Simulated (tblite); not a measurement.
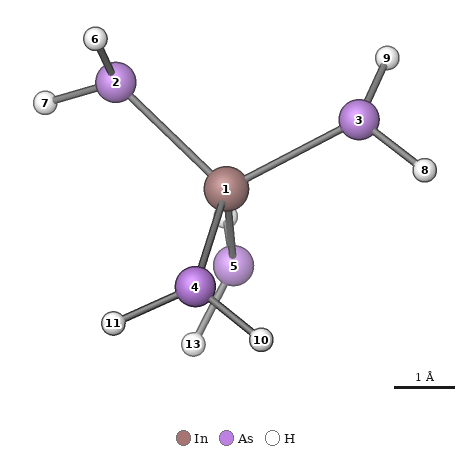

Fig. 1: The starting structure (ball-and-stick view, seen at a tilt; atoms are numbered from 1 in the order of the input). Sticks mark near contacts. Bond lengths as drawn: As–H 1.49 to 1.55 Å and As–In 2.58 to 2.62 Å.

# Geometry relaxation, with input and output: InAs₄H₈ (charge −1)

- system: InAs₄H₈, charge −1
- method: GFN2-xTB geometry optimisation, gas phase (tblite 0.8.0)

Input
```
{"job": {"kind": "relax", "xc": "GFN2-xTB", "basis": "xTB"}, "charge": -1, "multiplicity": 1}
In    -0.374778     0.641554     1.668123
As     0.288181     1.822561    -0.553962
As     0.903484    -1.588523     1.836856
As     0.284363     2.155203     3.698701
As    -2.953001     0.205767     1.671538
H      1.719672     2.322852    -0.664649
H     -0.741297     2.752994    -1.148381
H      1.019068    -2.206041     3.209479
H      0.669404    -2.618041     0.705499
H      0.252489     1.499830     5.038077
H     -0.238103     3.582082     3.636175
H     -3.528178    -0.265217     0.380474
H     -3.776715     1.181608     2.452280
```

The first line tells a small driver script what to run in tblite; the rest is the geometry in Å.

Run on 1 CPU thread, shared host.

Run as:
```bash
OMP_NUM_THREADS=1 python <driver script> task.json out
```

What the program printed
```
step      E/eV     max force
  0    -403.83865    2.620
  1    -404.35634    2.370
  2    -405.90504    1.835
  3    -406.56097    1.815
  4    -406.73301    1.565
  5    -407.37308    0.613
  6    -407.51219    0.512
  7    -407.52190    0.474
  8    -407.58346    0.407
  9    -407.59471    0.394
 10    -407.64055    0.619
 11    -407.66492    0.658
 12    -407.69792    0.529
 13    -407.72894    0.540
 14    -407.76929    0.524
 15    -407.78788    0.407
 16    -407.79806    0.379
 17    -407.81133    0.398
 18    -407.83151    0.395
 19    -407.84977    0.284
 20    -407.86049    0.175
 21    -407.86455    0.115
 22    -407.86707    0.117
 23    -407.87117    0.189
 24    -407.87528    0.220
 25    -407.87892    0.202
 26    -407.88203    0.166
 27    -407.88500    0.160
 28    -407.88762    0.182
 29    -407.89048    0.199
 30    -407.89464    0.207
 31    -407.90108    0.234
 32    -407.90904    0.241
 33    -407.91532    0.216
 34    -407.91906    0.159
 35    -407.92108    0.090
 36    -407.92229    0.082
 37    -407.92328    0.090
 38    -407.92400    0.093
 39    -407.92481    0.081
 40    -407.92583    0.079
 41    -407.92679    0.061
 42    -407.92730    0.042
 43    -407.92751    0.036
 44    -407.92764    0.032
 45    -407.92781    0.030
 46    -407.92807    0.044
 47    -407.92837    0.055
 48    -407.92863    0.042
 49    -407.92881    0.034
 50    -407.92893    0.027
 51    -407.92904    0.034
 52    -407.92919    0.045
 53    -407.92939    0.039
 54    -407.92962    0.031
 55    -407.92978    0.023
 56    -407.92987    0.019
 57    -407.92992    0.022
 58    -407.93000    0.024
 59    -407.93015    0.033
 60    -407.93040    0.046
 61    -407.93075    0.061
 62    -407.93112    0.063
 63    -407.93145    0.052
 64    -407.93172    0.039
 65    -407.93190    0.026
 66    -407.93203    0.032
 67    -407.93212    0.035
 68    -407.93222    0.033
 69    -407.93235    0.028
 70    -407.93252    0.033
 71    -407.93266    0.033
 72    -407.93275    0.024
 73    -407.93280    0.014
 74    -407.93283    0.018
 75    -407.93287    0.024
 76    -407.93293    0.029
 77    -407.93304    0.032
 78    -407.93324    0.034
 79    -407.93353    0.045
 80    -407.93385    0.050
 81    -407.93414    0.049
 82    -407.93443    0.049
 83    -407.93485    0.049
 84    -407.93542    0.074
 85    -407.93537    0.089
 86    -407.93625    0.042
 87    -407.93647    0.042
 88    -407.93670    0.037
 89    -407.93684    0.035
 90    -407.93715    0.035
 91    -407.93736    0.036
 92    -407.93757    0.038
 93    -407.93780    0.036
 94    -407.93808    0.034
 95    -407.93835    0.035
 96    -407.93858    0.047
 97    -407.93878    0.045
 98    -407.93896    0.030
 99    -407.93906    0.018
100    -407.93911    0.017
101    -407.93913    0.016
102    -407.93916    0.016
103    -407.93920    0.016
104    -407.93926    0.022
105    -407.93930    0.025
106    -407.93936    0.023
107    -407.93941    0.013
108    -407.93943    0.008
109    -407.93944    0.010
110    -407.93945    0.010
111    -407.93946    0.011
112    -407.93948    0.011
113    -407.93950    0.011
114    -407.93952    0.013
115    -407.93954    0.015
116    -407.93957    0.015
117    -407.93961    0.015
118    -407.93963    0.011
119    -407.93966    0.011
120    -407.93969    0.012
121    -407.93971    0.012
122    -407.93973    0.013
123    -407.93974    0.010
124    -407.93975    0.007
```

Trajectory as extended XYZ (Å, eV, eV/Å), 8 of the 26 frames kept, from step=0 to step=124
```
13
Properties=species:S:1:pos:R:3:forces:R:3 step=0 energy=-403.83865
In   -0.3748    0.6416    1.6681   -1.1380   0.8110   0.2920
As    0.2882    1.8226   -0.5540    0.2310  -2.2730  -0.9920
As    0.9035   -1.5885    1.8369    2.1350   1.0540  -0.8340
As    0.2844    2.1552    3.6987    2.3800  -0.1340  -1.0880
As   -2.9530    0.2058    1.6715    0.7350  -2.0210   1.4070
H     1.7197    2.3229   -0.6646   -0.3870   0.9460   0.1140
H    -0.7413    2.7530   -1.1484    0.4450   0.9110   0.4140
H     1.0191   -2.2060    3.2095   -0.8390  -0.6610  -0.1630
H     0.6694   -2.6180    0.7055   -0.6340  -0.2910   0.8380
H     0.2525    1.4998    5.0381   -0.9490   0.4290   0.5490
H    -0.2381    3.5821    3.6362   -0.8040  -0.2920   0.7180
H    -3.5282   -0.2652    0.3805   -0.6410   0.8610  -0.4010
H    -3.7767    1.1816    2.4523   -0.5320   0.6600  -0.8530
13
Properties=species:S:1:pos:R:3:forces:R:3 step=20 energy=-407.86049
In   -0.3023    0.6105    1.6286    0.0040   0.0710   0.0920
As    0.1732    1.5071   -0.8749   -0.0720   0.1040   0.0470
As    1.3498   -1.5162    1.7776    0.0860   0.0890   0.0220
As    0.6937    2.2644    3.5574   -0.1140  -0.0070  -0.0660
As   -2.9062   -0.1412    1.9857    0.0450   0.0190  -0.0070
H     1.3269    2.2544   -0.2274    0.0130   0.0630  -0.0920
H    -0.6936    2.7653   -0.7234    0.0730  -0.0750   0.0530
H     0.6465   -1.9792    3.0430   -0.0630  -0.0650  -0.0070
H     0.3338   -2.2622    0.9430   -0.0880  -0.1510  -0.0080
H    -0.0448    1.4412    4.6095   -0.0050   0.0740  -0.0440
H    -0.4840    3.2444    3.5223    0.0120  -0.1050   0.0050
H    -3.1475    0.0131    0.4842    0.0060   0.0400   0.0920
H    -3.4209    1.2849    2.2046    0.1030  -0.0580  -0.0870
13
Properties=species:S:1:pos:R:3:forces:R:3 step=35 energy=-407.92108
In   -0.2262    0.5741    1.6329    0.0400   0.0450   0.0120
As    0.1024    1.6057   -0.8395    0.0230  -0.0220  -0.0790
As    1.3162   -1.6356    1.8079   -0.0340  -0.0270  -0.0570
As    0.6163    2.3310    3.5090   -0.0430   0.0100  -0.0190
As   -2.8030   -0.1203    2.0328    0.0450   0.0280  -0.0050
H     1.3481    2.3659   -0.3918   -0.0620  -0.0120   0.0160
H    -0.7360    2.8224   -0.4876    0.0090   0.0270   0.0490
H     0.5423   -2.0265    3.0555   -0.0090  -0.0330   0.0270
H     0.2815   -2.3969    0.9751    0.0520   0.0390   0.0520
H    -0.0741    1.4654    4.5498   -0.0080   0.0180   0.0470
H    -0.6674    3.1539    3.3951    0.0460  -0.0740  -0.0200
H    -3.0202   -0.0050    0.5316   -0.0320  -0.0090  -0.0080
H    -3.1553    1.3525    2.1593   -0.0280   0.0110  -0.0140
13
Properties=species:S:1:pos:R:3:forces:R:3 step=55 energy=-407.92978
In   -0.1968    0.5686    1.6324    0.0120   0.0070  -0.0130
As    0.0746    1.6292   -0.8380   -0.0010   0.0060  -0.0050
As    1.3233   -1.6578    1.8141    0.0060   0.0100  -0.0070
As    0.6170    2.3308    3.5052   -0.0160  -0.0020  -0.0030
As   -2.7831   -0.0818    2.0386   -0.0160   0.0000  -0.0090
H     1.3329    2.3734   -0.4096   -0.0010  -0.0120   0.0090
H    -0.7359    2.8358   -0.3947   -0.0060   0.0050   0.0090
H     0.5467   -2.0483    3.0626    0.0000  -0.0120   0.0060
H     0.2850   -2.3997    0.9852   -0.0030  -0.0150  -0.0020
H    -0.0689    1.4903    4.5744    0.0010   0.0100  -0.0030
H    -0.6898    3.0858    3.3171    0.0110   0.0080   0.0130
H    -3.0328   -0.0327    0.5353    0.0090  -0.0060   0.0210
H    -3.1477    1.3932    2.1075    0.0040   0.0010  -0.0150
13
Properties=species:S:1:pos:R:3:forces:R:3 step=70 energy=-407.93252
In   -0.2188    0.5540    1.6350    0.0130   0.0050   0.0080
As    0.0319    1.6583   -0.8144   -0.0170  -0.0160  -0.0060
As    1.3307   -1.6595    1.7938   -0.0170  -0.0040  -0.0040
As    0.6244    2.3298    3.4824    0.0010  -0.0070   0.0130
As   -2.8176   -0.0390    2.0541    0.0070  -0.0070   0.0310
H     1.3214    2.3382   -0.3792    0.0140   0.0090   0.0040
H    -0.7320    2.8665   -0.2990    0.0020   0.0130  -0.0060
H     0.5896   -2.0817    3.0543    0.0010   0.0070   0.0040
H     0.3036   -2.4401    0.9843   -0.0010   0.0090  -0.0040
H    -0.0600    1.5250    4.5799    0.0030  -0.0020  -0.0040
H    -0.6718    3.1022    3.3007    0.0000   0.0080  -0.0020
H    -3.0303   -0.1112    0.5505   -0.0060  -0.0120  -0.0250
H    -3.1464    1.4440    1.9877    0.0000  -0.0020  -0.0080
13
Properties=species:S:1:pos:R:3:forces:R:3 step=90 energy=-407.93715
In   -0.2257    0.5826    1.6579    0.0050  -0.0060   0.0020
As   -0.0248    1.7159   -0.7861    0.0240  -0.0210  -0.0110
As    1.2904   -1.6548    1.7404   -0.0160  -0.0050   0.0060
As    0.6639    2.3052    3.5348   -0.0010   0.0150   0.0090
As   -2.8143   -0.0050    2.1195    0.0040   0.0190   0.0080
H     1.3288    2.3040   -0.4086   -0.0010   0.0010  -0.0030
H    -0.6763    2.9803   -0.2525   -0.0070   0.0060   0.0260
H     0.5948   -2.0712    3.0297    0.0090   0.0180   0.0010
H     0.2030   -2.3927    0.9753   -0.0010  -0.0120  -0.0230
H    -0.0964    1.5482    4.6170    0.0020  -0.0060  -0.0190
H    -0.5792    3.1532    3.3148    0.0010   0.0020   0.0010
H    -2.9890   -0.4057    0.6599    0.0100   0.0090   0.0050
H    -3.1506    1.4266    1.7281   -0.0290  -0.0200  -0.0040
13
Properties=species:S:1:pos:R:3:forces:R:3 step=105 energy=-407.93930
In   -0.2249    0.6036    1.6635    0.0010  -0.0100  -0.0060
As   -0.0301    1.7381   -0.7775   -0.0110   0.0040  -0.0020
As    1.2652   -1.6513    1.7105   -0.0170  -0.0050   0.0180
As    0.6822    2.3035    3.5530    0.0100   0.0070  -0.0010
As   -2.8109    0.0240    2.1491   -0.0040  -0.0060  -0.0070
H     1.3418    2.2938   -0.4218    0.0070   0.0070   0.0060
H    -0.6476    3.0067   -0.2093    0.0080   0.0000  -0.0020
H     0.5911   -2.0516    3.0171    0.0070   0.0030  -0.0140
H     0.1567   -2.3808    0.9644    0.0040   0.0020   0.0030
H    -0.1117    1.5472    4.6090    0.0020  -0.0060   0.0020
H    -0.5401    3.1782    3.3243   -0.0050   0.0050  -0.0060
H    -2.9483   -0.5199    0.7329    0.0000   0.0010   0.0080
H    -3.1988    1.3950    1.6150   -0.0020  -0.0030   0.0010
13
Properties=species:S:1:pos:R:3:forces:R:3 step=124 energy=-407.93975
In   -0.2303    0.6062    1.6584    0.0010   0.0000  -0.0010
As   -0.0286    1.7651   -0.7723   -0.0020   0.0000  -0.0040
As    1.2516   -1.6540    1.7109   -0.0010   0.0010   0.0040
As    0.6914    2.3100    3.5371   -0.0060   0.0010   0.0030
As   -2.8144    0.0219    2.1574    0.0020   0.0000  -0.0070
H     1.3515    2.2994   -0.4125    0.0020  -0.0040   0.0040
H    -0.6253    3.0360   -0.1883   -0.0020  -0.0010   0.0010
H     0.5772   -2.0503    3.0169    0.0000   0.0040  -0.0030
H     0.1441   -2.3854    0.9667   -0.0030   0.0010  -0.0030
H    -0.0927    1.5524    4.6004    0.0050   0.0010   0.0030
H    -0.5356    3.1815    3.3157    0.0020  -0.0010  -0.0020
H    -2.9466   -0.5670    0.7594    0.0010  -0.0010   0.0030
H    -3.2177    1.3709    1.5805    0.0000   0.0000   0.0020
```

Key numbers

```tsv
quantity	value
outcome	converged
total energy	−407.9398 eV
wall time	3.7 s
peak memory	0.17 GiB
```

Hardware used: one thread of Intel Xeon at 2.7 GHz. The machine was shared with other jobs.
